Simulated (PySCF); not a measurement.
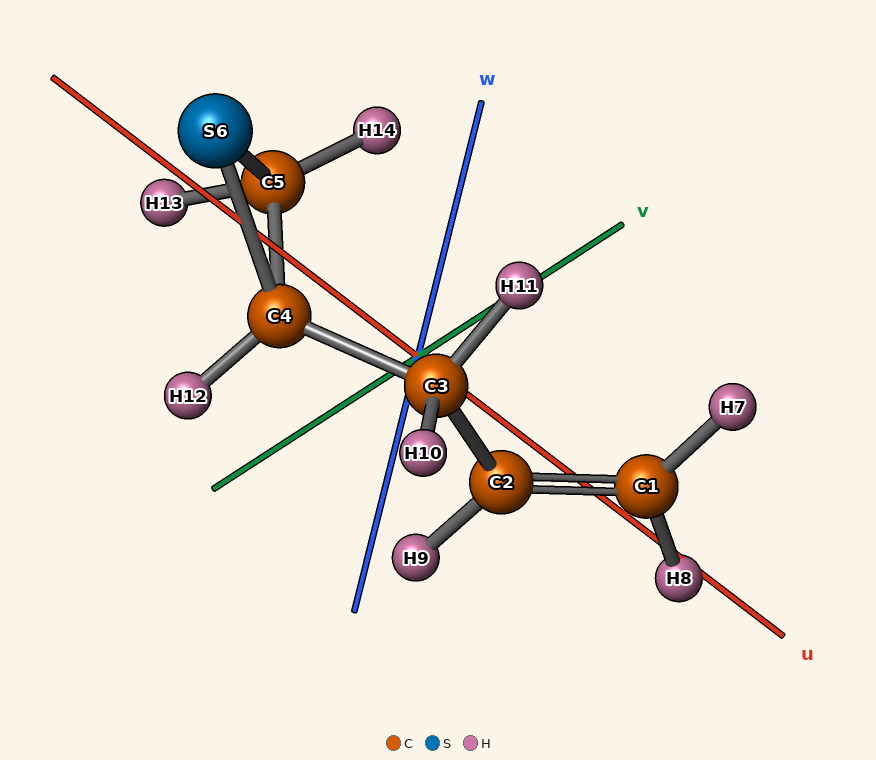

The lines u, v and w are the principal axes of the static dipole polarisability. Geometry: a distorted geometry made from a computed GFN2-xTB structure, not a minimum. Level of theory: CAM-B3LYP/def2-SVPD (PySCF 2.14.0).

**Along which axis is the molecule most polarisable, and along which least?**

Most along u (close to the long direction C1···S6), least along w.

**Give the three principal values.**

u 103.7, v 73.0, w 67.9 bohr³; mean 81.5, anisotropy 33.5 bohr³.

Timing: the TDDFT CAM-B3LYP/def2-SVPD run behind this (14 atoms in its input) took 23 s (wall time) on one thread (processor not recorded).
